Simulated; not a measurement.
## Electronic structure of C2H7AlS in real space

```yaml
atoms:
  - { symbol: C, position_ang: [-0.9736, 1.5635, -0.4974] }
  - { symbol: Al, position_ang: [-0.6254, -0.2333, 0.1826] }
  - { symbol: C, position_ang: [1.1523, -0.6741, 0.8794] }
  - { symbol: S, position_ang: [1.3736, -1.3305, -0.8432] }
  - { symbol: H, position_ang: [-1.5943, 1.5424, -1.3974] }
  - { symbol: H, position_ang: [-1.5100, 2.1628, 0.2463] }
  - { symbol: H, position_ang: [-0.0500, 2.0967, -0.7392] }
  - { symbol: H, position_ang: [-1.7235, -1.3783, 0.2937] }
  - { symbol: H, position_ang: [1.8691, 0.1444, 0.9543] }
  - { symbol: H, position_ang: [1.4013, -1.4459, 1.6030] }
  - { symbol: H, position_ang: [0.7459, -2.5047, -0.6614] }
```

Geometry: PBE0-D4/def2-TZVP.

Level of theory: RKS PBE0-D4/def2-TZVPP.

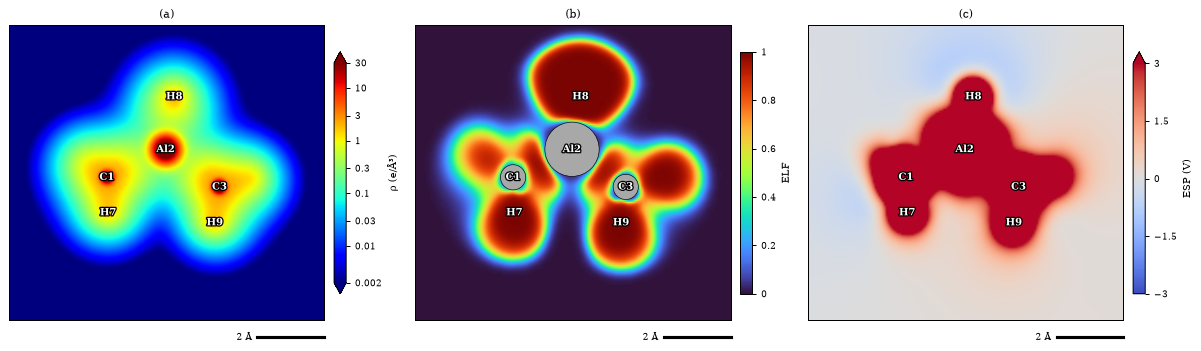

Figure 1. (a) electron density; (b) electron localisation function; (c) molecular electrostatic potential on the plane of atoms C3, Al2 and H8. Grey discs cover the atomic cores in the ELF map.

Question: Describe what can be read from this map.

Answer: The section cuts through C, Al and H sites.
C–Al (1.95 Å): the density is about 0.72 e/Å³ at the midpoint; the ELF peaks at about 0.95 between the atoms; a shared but strongly polarised pair.
C–H (1.09 Å): ρ is about 1.9 e/Å³ halfway; the ELF climbs to about 1 towards the hydrogen, as it does in any bond to H (a covalent bond by its length).
Al–H (1.59 Å): ρ is about 0.54 e/Å³ halfway; the ELF climbs to about 1 towards the hydrogen.
In this plane, outside the dense part of the molecule, the potential is most negative (−0.7 V) near H8.

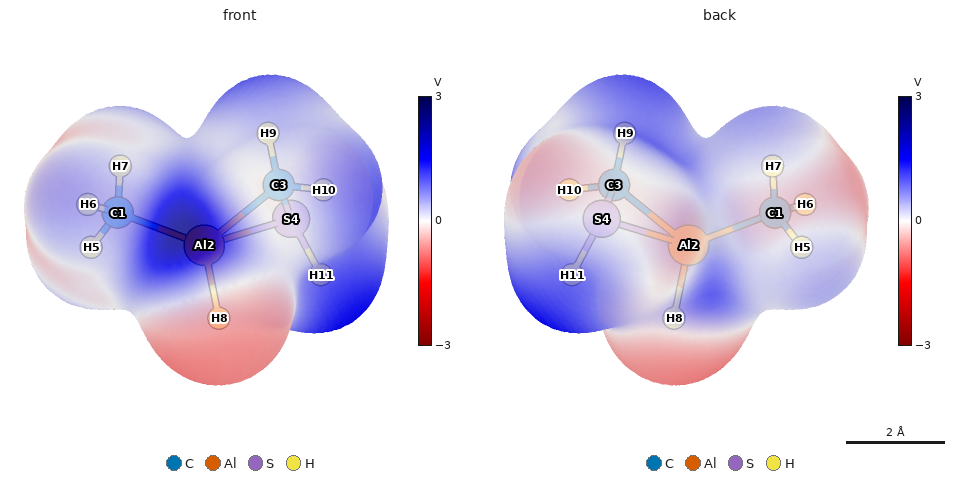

Figure 2. The electrostatic potential painted on the density surface at 0.002 e/bohr³, seen from the front and from behind; the colour scale runs from red (negative) to blue (positive).

Question: Where is the surface potential most negative and most positive?

Answer: The most negative region (about −0.7 V, or −16 kcal/mol for a unit charge) lies over H8, the most positive (about +2.2 V, or +51 kcal/mol for a unit charge) over Al2.

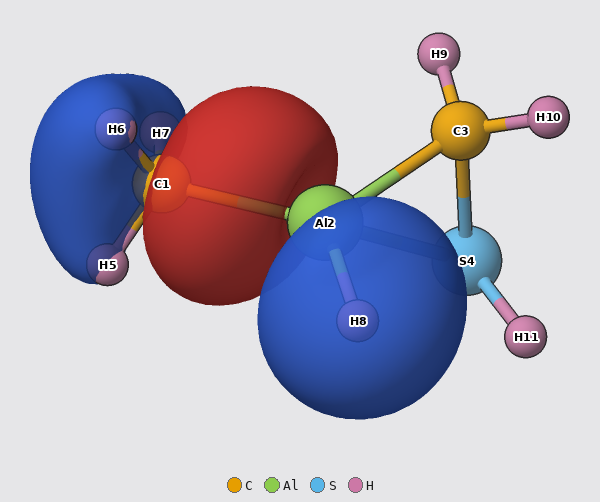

Figure 3. The HOMO−1 at ±0.1 Å⁻³ᐟ² (red and blue are the two phases), seen at a tilt.

Question: Where does this orbital lie, and at what energy?

Answer: By Hirshfeld shares it lies mainly on C1 (about 35 %), Al2 (about 25 %) and H8 (about 25 %). Its energy is −7.81 eV.

The PBE0-D4/def2-TZVPP single point behind this (11 atoms in its input) needed 5 s on 2 threads of Arm Neoverse V1. The command was `dft run in.yaml --threads 2 --pin off --events-out ev --progress --plain --max-ram 4352MiB`. The host was shared, and the program was a development build.
